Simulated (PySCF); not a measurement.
**What a change does: NMR shielding calculation on BH4**

System: BH4 (borohydride), charge −1.
Method of the first run: GIAO PBE0/pcSseg-1 NMR shielding, non-relativistic, gas phase (PySCF 2.14.0).

The geometry comes from this level: GFN2-xTB. Text and figures count atoms from 1; the logs count them from 0 in places.

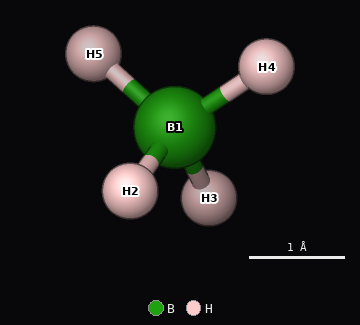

**Figure 1.** The structure as given in the input (ball-and-stick view, seen at a tilt; atoms are numbered from 1 in the order of the input). Bond lengths as drawn: B–H 1.23 Å.

### The input, the first run
```
{"job": {"kind": "nmr", "xc": "PBE0", "basis": "pcSseg-1", "pop": false}, "charge": -1, "multiplicity": 1}
B      0.006930     0.002270    -0.013699
H      0.006881     0.282313     1.182618
H      1.058109    -0.564838    -0.301803
H     -0.097036     1.031995    -0.675755
H     -0.940396    -0.740330    -0.260102
```

The first line tells a small driver script what to run in PySCF; the rest is the geometry in Å.

Command:
```bash
OMP_NUM_THREADS=1 python <driver script> task.json out
```

Hardware: 1 CPU thread, shared host.

### Output (the first run)
```
coarse grid: 3568 points
cycle   1  E = -27.1222325462  dE = -2.469e-01  |g| = 4.112e-01  |ddm| = 1.549e+00
cycle   2  E = -27.1337573225  dE = -1.152e-02  |g| = 3.976e-01  |ddm| = 1.059e+00
cycle   3  E = -27.1948655111  dE = -6.111e-02  |g| = 3.131e-03  |ddm| = 4.752e-01
cycle   4  E = -27.1948692935  dE = -3.782e-06  |g| = 2.376e-04  |ddm| = 6.834e-03
final grid: 32696 points
cycle   5  E = -27.2012386406  dE = -8.042e-06  |g| = 2.450e-03  |ddm| = 8.858e-03
cycle   6  E = -27.2012387878  dE = -1.472e-07  |g| = 2.272e-03  |ddm| = 4.448e-03
cycle   7  E = -27.2012405798  dE = -1.792e-06  |g| = 5.992e-05  |ddm| = 2.355e-03
cycle   8  E = -27.2012405813  dE = -1.451e-09  |g| = 3.571e-06  |ddm| = 8.286e-05
cycle   9  E = -27.2012405813  dE = -4.974e-12  |g| = 1.095e-06  |ddm| = 7.818e-06
converged SCF energy = -27.2012405813

GIAO shielding tensors (ppm)
atom      isotropic    diamagn.    paramagn.     s11        s22        s33       span
  0 B      154.879     188.337     -33.458    154.856    154.883    154.899      0.043
  1 H       32.090      30.455       1.635     30.797     30.798     34.674      3.877
  2 H       32.090      30.459       1.631     30.797     30.798     34.674      3.877
  3 H       32.090      30.460       1.630     30.797     30.799     34.674      3.877
  4 H       32.090      30.456       1.633     30.797     30.798     34.674      3.877
```

For the second run the input was changed thus:
```diff
-B      0.006930     0.002270    -0.013699
-H      0.006881     0.282313     1.182618
-H      1.058109    -0.564838    -0.301803
-H     -0.097036     1.031995    -0.675755
-H     -0.940396    -0.740330    -0.260102
+B      3.678471    -1.645930    -2.561456
+H      4.740532    -0.969975    -2.693449
+H      2.821380    -0.980147    -2.870024
+H      3.689852    -2.046991    -1.426463
+H      3.608085    -2.524521    -3.446237
```

Predict how the results change.

With the same method and basis, the second run lies 5.5 kcal/mol higher. The HOMO goes from −1.78 to −1.43 eV. Of all shieldings, the largest change is that of B1, by +2.2 ppm. The number of SCF iterations is the same.

### Output (the second run)
```
coarse grid: 3568 points
cycle   1  E = -27.1097370204  dE = -2.132e-01  |g| = 4.270e-01  |ddm| = 1.571e+00
cycle   2  E = -27.1216980766  dE = -1.196e-02  |g| = 4.120e-01  |ddm| = 1.094e+00
cycle   3  E = -27.1869335522  dE = -6.524e-02  |g| = 3.741e-03  |ddm| = 4.985e-01
cycle   4  E = -27.1869384618  dE = -4.910e-06  |g| = 1.082e-03  |ddm| = 9.152e-03
final grid: 32696 points
cycle   5  E = -27.1925424454  dE = -9.457e-06  |g| = 2.594e-03  |ddm| = 1.018e-02
cycle   6  E = -27.1925427046  dE = -2.592e-07  |g| = 2.359e-03  |ddm| = 4.775e-03
cycle   7  E = -27.1925446220  dE = -1.917e-06  |g| = 9.705e-05  |ddm| = 2.489e-03
cycle   8  E = -27.1925446256  dE = -3.591e-09  |g| = 1.200e-05  |ddm| = 1.422e-04
cycle   9  E = -27.1925446257  dE = -5.611e-11  |g| = 1.455e-06  |ddm| = 2.547e-05
converged SCF energy = -27.1925446257

GIAO shielding tensors (ppm)
atom      isotropic    diamagn.    paramagn.     s11        s22        s33       span
  0 B      157.033     188.147     -31.114    150.335    158.460    162.304     11.969
  1 H       31.862      30.035       1.827     30.201     30.728     34.657      4.455
  2 H       33.477      31.466       2.011     31.905     32.327     36.200      4.294
  3 H       32.501      30.147       2.354     30.783     31.432     35.288      4.505
  4 H       31.922      30.107       1.814     30.472     30.652     34.640      4.168
```

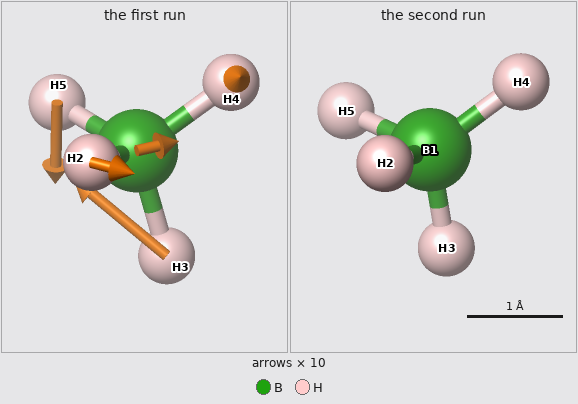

**Figure 2.** The two input geometries at one scale (ball-and-stick view, seen at a tilt). The orange arrows on the first give the shifts of the atoms after the best rigid fit, magnified 10 times. H3 moves most after the best rigid fit: 0.13 Å. Largest moves by element: H 0.13 Å, B 0.05 Å. Among the contacts that change: B1–H3 1.229 → 1.128 Å, B1–H2 1.229 → 1.266 Å, B1–H4 1.229 → 1.204 Å, B1–H5 1.229 → 1.249 Å.

### The two runs side by side

| quantity | the first run | the second run |
| --- | --- | --- |
| outcome | converged | converged |
| total energy (hartree) | −27.201241 | −27.192545 |
| HOMO (eV) | −1.78 | −1.43 |
| LUMO (eV) | 8.32 | 8.35 |
| shielding of B1 (ppm) | 154.9 | 157.0 |
| shielding of H2 (ppm) | 32.1 | 31.9 |
| shielding of H3 (ppm) | 32.1 | 33.5 |
| shielding of H4 (ppm) | 32.1 | 32.5 |
| shielding of H5 (ppm) | 32.1 | 31.9 |
| SCF iterations | 9 | 9 |
| basis functions | 37 | 37 |

Time and hardware: of two timed runs behind this (PBE0/pcSseg-1 NMR shielding; inputs of 5 atoms), the shorter took 0.47 s of wall time and the longer 0.74 s, on one thread of Arm Neoverse V1. The machines were shared with other jobs, which can slow a run.
